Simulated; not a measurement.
## CH₇BGe (charge +1): geometry relaxation (part 1 of 2)

- system: CH₇BGe, charge +1, multiplicity 2
- method: wB97X-V/def2-SVP, UKS

The geometry comes from this level: PBE0-D4/def2-TZVP. Figures and captions count atoms from 1; the log counts them from 0 in places.

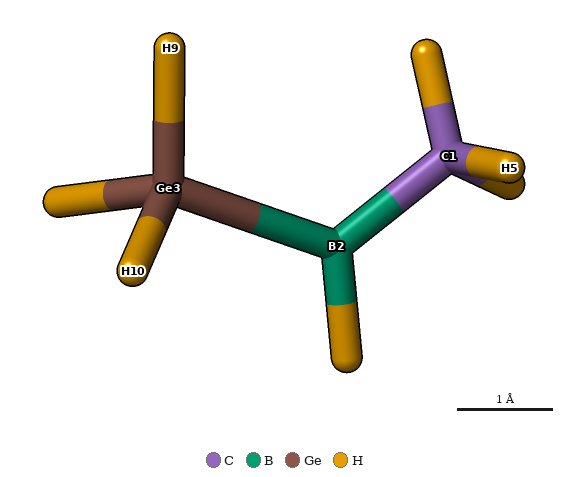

The input geometry (stick view, seen at a tilt; atoms are numbered from 1 in the order of the input). Sticks mark near contacts. Bond lengths as drawn: B–C 1.55 Å, B–Ge 2.07 Å, B–H 1.20 Å, C–H 1.09 to 1.11 Å and Ge–H 1.54 Å.

### The input
```yaml
crystal:
  periodic: [false, false, false]
  atoms:
    - symbol: C
      position_ang: [-1.211300, 0.848000, -0.579700]
    - symbol: B
      position_ang: [-0.013900, -0.123000, -0.719700]
    - symbol: Ge
      position_ang: [1.111300, -0.784600, 0.881600]
    - symbol: H
      position_ang: [-1.972600, 0.748500, -1.357000]
    - symbol: H
      position_ang: [-0.747300, 1.837300, -0.749600]
    - symbol: H
      position_ang: [-1.677100, 0.898700, 0.405800]
    - symbol: H
      position_ang: [0.326000, -0.481700, -1.813000]
    - symbol: H
      position_ang: [0.918400, -2.307400, 1.048300]
    - symbol: H
      position_ang: [0.729200, -0.128900, 2.224000]
    - symbol: H
      position_ang: [2.620500, -0.558300, 0.662100]
basis:
  gaussian: {orbitals: def2-SVP}
total_charge: 1
magnetization: {spin_polarized: true, initial_magnetization: 1}
hamiltonian: {xc: {name: wB97X-V}}
relax: {}
```

Launched with:
```bash
dft run job.yaml --threads 1 --pin off --max-ram 3480MiB --events-out events.jsonl --progress --plain --runs-dir runs
```

### Output
```
The last accepted step is kept in runs//last_step.txt (removed where the run ends without a failure and the disk answers)
Functional definition: wB97X-V
  name "wB97X-V"
  parameter omega = 0.3/bohr
  parameter cx = 0.167
  parameter cx1 = 0.603
  parameter cx2 = 1.194
  parameter css0 = 0.556
  parameter css1 = -0.257
  parameter cos0 = 1.219
  parameter cos1 = -1.850
  parameter b = 6.0
  parameter c = 0.01
  exchange = spin_sum(e_x_unif_sr(omega)*poly(b97_u_x, 1 - cx, cx1, cx2)) + cx*exact_x_sr(omega) + exact_x_lr(omega)
  correlation = spin_sum(e_c_pw_same_spin*poly(b97_u_same, css0, css1))
      + integral(e_c_pw_opposite_spin*poly(b97_u_opposite, cos0, cos1)) + vv10(b, c)
1053 factors; integrals over basis functions are off by at most 3.9e-4 eV
321 factors; integrals over basis functions are off by at most 5.0e-7 eV
mean field evaluation 1: about -58316.5871 eV, gradient 3.0e1 eV
mean field evaluation 2: about -58318.5453 eV, gradient 2.1e1 eV
mean field evaluation 4: about -58320.7481 eV, gradient 1.0e0 eV
mean field evaluation 8: about -58320.7777 eV, gradient 1.5e-1 eV
mean field evaluation 16: about -58320.7808 eV, gradient 1.6e-3 eV
mean field -58320.78080783 eV, -2143.2491634426 hartree, gradient 3.5e-5 eV, S^2 0.753237; 2 other end points of the search recorded, 0 dependent functions left out
the calculation of the forces begins
reference -58320.78080612 eV, -2143.2491633798 hartree; 25, 24 occupied and 70, 71 virtual orbitals, 1053 factors
relax step   1: F+E_penalty+E_count = -58320.78080783 eV  Δ(F+E_penalty+E_count) = +0.000e0 eV  max|allowed force component| = 3.031e0 eV/Å  Δτ_max = 0.0000 Å  (53 SCF iters, accepted)
these checks for a lower state are left out or cut short: starts, cluster_reference, orbital_swaps, neighbouring_geometries, increment
1053 factors; integrals over basis functions are off by at most 3.8e-4 eV
321 factors; integrals over basis functions are off by at most 4.8e-7 eV
mean field evaluation 32: about -58321.5827 eV, gradient 1.0e-3 eV
mean field -58321.58271131 eV, -2143.2786328519 hartree, gradient 1.6e-5 eV, S^2 0.752701; 0 other end points of the search recorded, 0 dependent functions left out
[... from here on the field's lines of each further geometry are left out, up to the last ...]
relax step   2: F+E_penalty+E_count = -58321.58271131 eV  Δ(F+E_penalty+E_count) = -8.019e-1 eV  max|allowed force component| = 1.461e0 eV/Å  Δτ_max = 0.1949 Å  (38 SCF iters, accepted)
relax step   3: F+E_penalty+E_count = -58321.70522579 eV  Δ(F+E_penalty+E_count) = -1.225e-1 eV  max|allowed force component| = 3.675e-1 eV/Å  Δτ_max = 0.1720 Å  (35 SCF iters, accepted)
relax step   4: F+E_penalty+E_count = -58321.72876739 eV  Δ(F+E_penalty+E_count) = -2.354e-2 eV  max|allowed force component| = 1.754e-1 eV/Å  Δτ_max = 0.1100 Å  (33 SCF iters, accepted)
relax step   5: F+E_penalty+E_count = -58321.73066343 eV  Δ(F+E_penalty+E_count) = -1.896e-3 eV  max|allowed force component| = 3.761e-2 eV/Å  Δτ_max = 0.0155 Å  (33 SCF iters, accepted)
relax step   6: F+E_penalty+E_count = -58321.73092281 eV  Δ(F+E_penalty+E_count) = -2.594e-4 eV  max|allowed force component| = 2.770e-2 eV/Å  Δτ_max = 0.0253 Å  (32 SCF iters, accepted)
relax step   7: F+E_penalty+E_count = -58321.73110014 eV  Δ(F+E_penalty+E_count) = -1.773e-4 eV  max|allowed force component| = 1.701e-2 eV/Å  Δτ_max = 0.0137 Å  (28 SCF iters, accepted)
relax step   8: F+E_penalty+E_count = -58321.73160139 eV  Δ(F+E_penalty+E_count) = -5.013e-4 eV  max|allowed force component| = 1.229e-2 eV/Å  Δτ_max = 0.0444 Å  (31 SCF iters, accepted)
relax step   9: F+E_penalty+E_count = -58321.73068623 eV  Δ(F+E_penalty+E_count) = +9.152e-4 eV  max|allowed force component| = 1.274e-1 eV/Å  Δτ_max = 0.1534 Å  (34 SCF iters, rejected (line search))
relax step  10: F+E_penalty+E_count = -58321.66201966 eV  Δ(F+E_penalty+E_count) = +6.958e-2 eV  max|allowed force component| = 7.561e-1 eV/Å  Δτ_max = 0.0767 Å  (33 SCF iters, rejected (line search))
relax step  11: F+E_penalty+E_count = -58321.73192577 eV  Δ(F+E_penalty+E_count) = -3.244e-4 eV  max|allowed force component| = 2.515e-2 eV/Å  Δτ_max = 0.0282 Å  (32 SCF iters, accepted)
relax step  12: F+E_penalty+E_count = -58321.73235581 eV  Δ(F+E_penalty+E_count) = -4.300e-4 eV  max|allowed force component| = 6.641e-2 eV/Å  Δτ_max = 0.0976 Å  (33 SCF iters, accepted)
relax step  13: F+E_penalty+E_count = -58321.73227553 eV  Δ(F+E_penalty+E_count) = +8.028e-5 eV  max|allowed force component| = 9.055e-2 eV/Å  Δτ_max = 0.0554 Å  (31 SCF iters, rejected (line search))
relax step  14: F+E_penalty+E_count = -58321.73298281 eV  Δ(F+E_penalty+E_count) = -6.270e-4 eV  max|allowed force component| = 2.554e-2 eV/Å  Δτ_max = 0.0135 Å  (30 SCF iters, accepted)
relax step  15: F+E_penalty+E_count = -58321.73327944 eV  Δ(F+E_penalty+E_count) = -2.966e-4 eV  max|allowed force component| = 8.815e-3 eV/Å  Δτ_max = 0.0249 Å  (33 SCF iters, accepted)
relax step  16: F+E_penalty+E_count = -58321.73369325 eV  Δ(F+E_penalty+E_count) = -4.138e-4 eV  max|allowed force component| = 3.926e-2 eV/Å  Δτ_max = 0.0794 Å  (30 SCF iters, accepted)
relax step  17: F+E_penalty+E_count = -58321.73388480 eV  Δ(F+E_penalty+E_count) = -1.916e-4 eV  max|allowed force component| = 3.545e-2 eV/Å  Δτ_max = 0.0170 Å  (30 SCF iters, accepted)
relax step  18: F+E_penalty+E_count = -58321.73412287 eV  Δ(F+E_penalty+E_count) = -2.381e-4 eV  max|allowed force component| = 3.073e-2 eV/Å  Δτ_max = 0.0323 Å  (31 SCF iters, accepted)
relax step  19: F+E_penalty+E_count = -58321.73420469 eV  Δ(F+E_penalty+E_count) = -8.181e-5 eV  max|allowed force component| = 1.801e-2 eV/Å  Δτ_max = 0.0300 Å  (32 SCF iters, accepted)
relax step  20: F+E_penalty+E_count = -58321.73421325 eV  Δ(F+E_penalty+E_count) = -8.562e-6 eV  max|allowed force component| = 1.628e-2 eV/Å  Δτ_max = 0.0144 Å  (30 SCF iters, accepted)
the calculation of the forces begins
reference -58321.73423587 eV, -2143.2842012771 hartree; 25, 24 occupied and 70, 71 virtual orbitals, 1053 factors
relax step  21: F+E_penalty+E_count = -58321.73423750 eV  Δ(F+E_penalty+E_count) = -2.425e-5 eV  max|allowed force component| = 6.282e-3 eV/Å  Δτ_max = 0.0035 Å  (29 SCF iters, accepted)
1053 factors; integrals over basis functions are off by at most 3.8e-4 eV
321 factors; integrals over basis functions are off by at most 4.9e-7 eV
mean field evaluation 160: about -58321.7342 eV, gradient 1.1e-3 eV
```

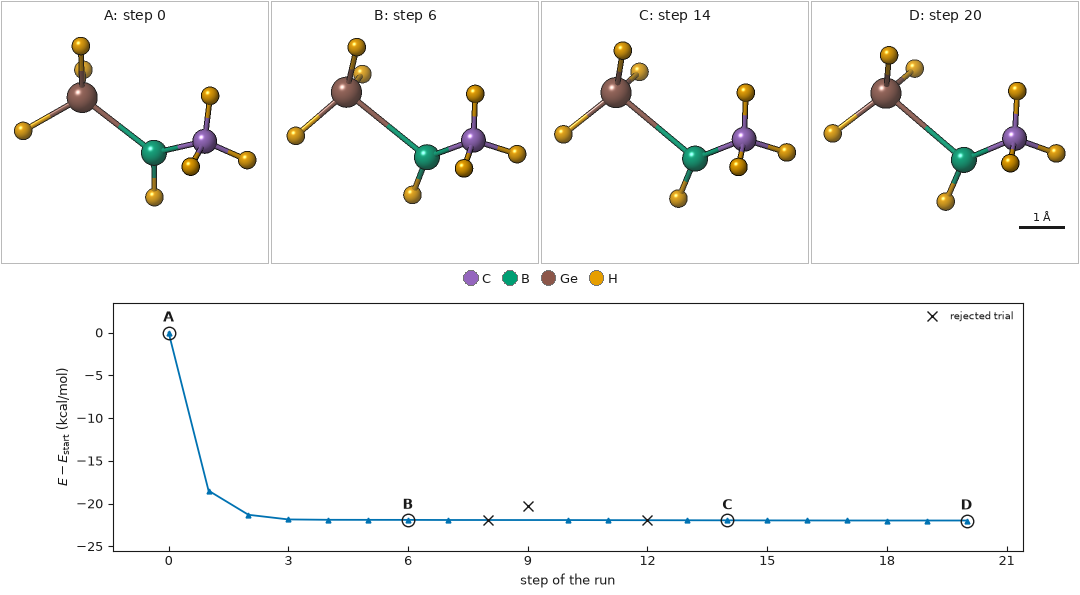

Frames of the relaxation (ball-and-stick view, seen at a tilt) above the curves, on which the letters mark them (the first geometry is step 0 here and step 1 in the log).

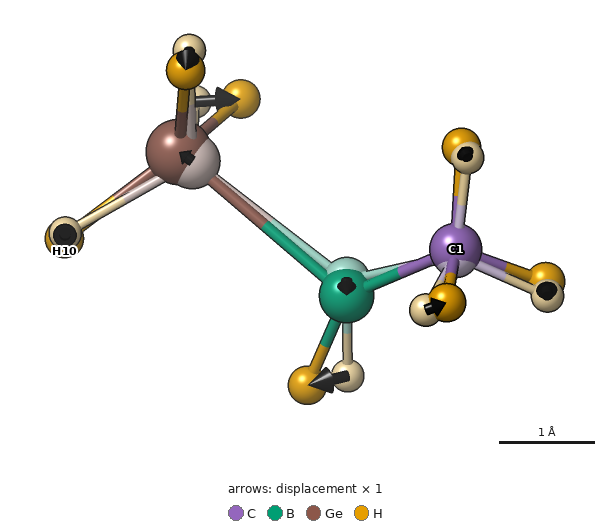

Start (faint) and end (solid) with the displacements as black arrows, at true length (ball-and-stick view, seen at a tilt). The two geometries are laid on each other by the best rigid fit. The energy falls by 22.0 kcal/mol in 20 geometry steps. Largest force component: 3 eV/Å at the start, 0.0063 eV/Å at the end. The line search rejected the trial steps at points 8, 9, 12 (counted from 0) and went back. H8 moves most after the best rigid fit: 0.50 Å. By element the largest moves are H 0.50 Å, B 0.20 Å, Ge 0.17 Å, C 0.07 Å. Among the contacts that change: B2–Ge3 2.066 → 2.354 Å, C1–B2 1.548 → 1.511 Å, Ge3–H10 1.542 → 1.521 Å, C1–H4 1.093 → 1.109 Å. Among the angles that change: C1–B2–H7 119.3° → 143.6°, Ge3–B2–H7 117.1° → 99.5°, B2–Ge3–H8 109.4° → 92.5°. (Atoms are counted from 1 in the order of the input.)

```
mean field -58321.73423750 eV, -2143.2842013370 hartree, gradient 2.3e-5 eV, S^2 0.752504; 1 other end points of the search recorded, 0 dependent functions left out
the calculation of the forces begins
reference -58321.73423587 eV, -2143.2842012771 hartree; 25, 24 occupied and 70, 71 virtual orbitals, 1053 factors
Total energy: -58321.73423587 eV, -2143.2842012771 hartree
Atom 0 at    -1.228923     0.807703    -0.529462 Å, force     0.000538     0.000147    -0.003766 eV/Å
Atom 1 at     0.039868     0.042905    -0.828863 Å, force    -0.006282     0.002422     0.002004 eV/Å
Atom 2 at     1.211458    -0.838294     1.012310 Å, force     0.001638    -0.003346     0.002656 eV/Å
Atom 3 at    -1.994390     0.511672    -1.275879 Å, force     0.002247    -0.000546     0.001539 eV/Å
Atom 4 at    -0.978806     1.871682    -0.739114 Å, force     0.000617    -0.001696    -0.000077 eV/Å
Atom 5 at    -1.650593     0.743977     0.485315 Å, force     0.001278    -0.000453     0.000865 eV/Å
Atom 6 at     0.759838    -0.329135    -1.720346 Å, force     0.000850     0.000256    -0.000101 eV/Å
Atom 7 at     0.446553    -2.160494     0.952001 Å, force     0.000358     0.002525    -0.001578 eV/Å
Atom 8 at     0.822579     0.141387     2.112834 Å, force    -0.001369     0.000989    -0.000709 eV/Å
Atom 9 at     2.655617    -0.842802     0.534004 Å, force     0.000124    -0.000299    -0.000833 eV/Å
Dipole moment:    -0.304638     0.243002    -0.404174 e Å
```

### Trajectory as extended XYZ (Å, eV, eV/Å), 21 frames, from step=1 to step=21
```
10
Properties=species:S:1:pos:R:3:forces:R:3 step=1 energy=-58320.78081
C    -1.2113    0.8480   -0.5797    1.2422  -0.3502   1.3236
B    -0.0139   -0.1230   -0.7197   -3.0068   1.8262  -2.6188
Ge    1.1113   -0.7846    0.8816    2.2303  -1.3694   3.0311
H    -1.9726    0.7485   -1.3570   -0.2221  -0.5656  -0.4599
H    -0.7473    1.8373   -0.7496    0.2822   0.2657   0.0119
H    -1.6771    0.8987    0.4058   -0.4011   0.1667   0.3203
H     0.3260   -0.4817   -1.8130    1.0847  -0.7539   0.0881
H     0.9184   -2.3074    1.0483   -0.4760   0.1233  -0.6023
H     0.7292   -0.1289    2.2240   -0.4547   0.3431  -0.4785
H     2.6205   -0.5583    0.6621   -0.2786   0.3140  -0.6156
10
Properties=species:S:1:pos:R:3:forces:R:3 step=2 energy=-58321.58271
C    -1.1970    0.8571   -0.5199    0.3800  -0.2130   0.2709
B    -0.0416   -0.1202   -0.7394   -0.8245   0.5764  -1.4606
Ge    1.1716   -0.8273    0.9708    0.7367  -0.5013   1.0306
H    -1.9510    0.6905   -1.3144    0.0149  -0.0792  -0.0371
H    -0.7246    1.8454   -0.7222    0.0222   0.0204  -0.0435
H    -1.6892    0.9260    0.4608   -0.0051  -0.0492   0.0562
H     0.4855   -0.5779   -1.7557    0.0405  -0.0234   0.6852
H     0.8006   -2.3413    0.9224    0.0321   0.5375  -0.0911
H     0.6101   -0.0253    2.1781    0.1239  -0.2122  -0.4524
H     2.6188   -0.4785    0.5221   -0.5206  -0.0560   0.0417
10
Properties=species:S:1:pos:R:3:forces:R:3 step=3 energy=-58321.70523
C    -1.2415    0.9084   -0.5675    0.1374  -0.1923   0.0796
B    -0.0827   -0.0414   -0.7313    0.0614  -0.1254  -0.3675
Ge    1.2384   -0.8953    1.0186   -0.0399   0.0662  -0.0746
H    -2.0189    0.6726   -1.3240    0.0827   0.0804   0.0373
H    -0.7997    1.8984   -0.8140   -0.0770   0.0841  -0.0602
H    -1.6820    0.9669    0.4336   -0.1496   0.0824   0.1651
H     0.5579   -0.5929   -1.6004   -0.0031   0.0100   0.0932
H     0.8306   -2.3468    0.9003   -0.0733  -0.2158  -0.0495
H     0.6666   -0.1045    2.1698   -0.1070   0.1634   0.2507
H     2.6145   -0.5168    0.5177    0.1683   0.0470  -0.0742
10
Properties=species:S:1:pos:R:3:forces:R:3 step=4 energy=-58321.72877
C    -1.2024    0.8764   -0.5407    0.1000  -0.0655   0.0319
B    -0.0552   -0.0739   -0.8103   -0.0452   0.0143  -0.1754
Ge    1.1967   -0.8578    1.0266    0.0028   0.0115   0.0433
H    -2.0071    0.6805   -1.2787    0.0173  -0.0006   0.0241
H    -0.7806    1.8787   -0.7811   -0.0210   0.0119  -0.0031
H    -1.6163    0.9139    0.4785   -0.0215   0.0085  -0.0073
H     0.5562   -0.6051   -1.7097   -0.0359   0.0306   0.1384
H     0.7829   -2.3203    0.8988   -0.0183  -0.0064  -0.0098
H     0.6241   -0.0614    2.1947    0.0009  -0.0124  -0.0394
H     2.5847   -0.4823    0.5247    0.0208   0.0081  -0.0026
10
Properties=species:S:1:pos:R:3:forces:R:3 step=5 energy=-58321.73066
C    -1.1968    0.8751   -0.5369    0.0376   0.0018  -0.0008
B    -0.0514   -0.0709   -0.8174   -0.0239   0.0024  -0.0157
Ge    1.1942   -0.8564    1.0236    0.0066   0.0065   0.0064
H    -2.0075    0.6729   -1.2658   -0.0053  -0.0045   0.0048
H    -0.7882    1.8811   -0.7861   -0.0133  -0.0049   0.0050
H    -1.6047    0.9135    0.4850    0.0025  -0.0025  -0.0128
H     0.5665   -0.6112   -1.6999   -0.0095   0.0089   0.0143
H     0.7717   -2.3169    0.8889    0.0007   0.0084  -0.0012
H     0.6146   -0.0586    2.1857    0.0038  -0.0070  -0.0134
H     2.5849   -0.4800    0.5256    0.0009  -0.0091   0.0133
```

Timing: the run behind this (10 atoms in its input) took 6.2 min of wall time on one thread of Arm Neoverse V1. The host was shared, so the time is rough. The program was a development build.
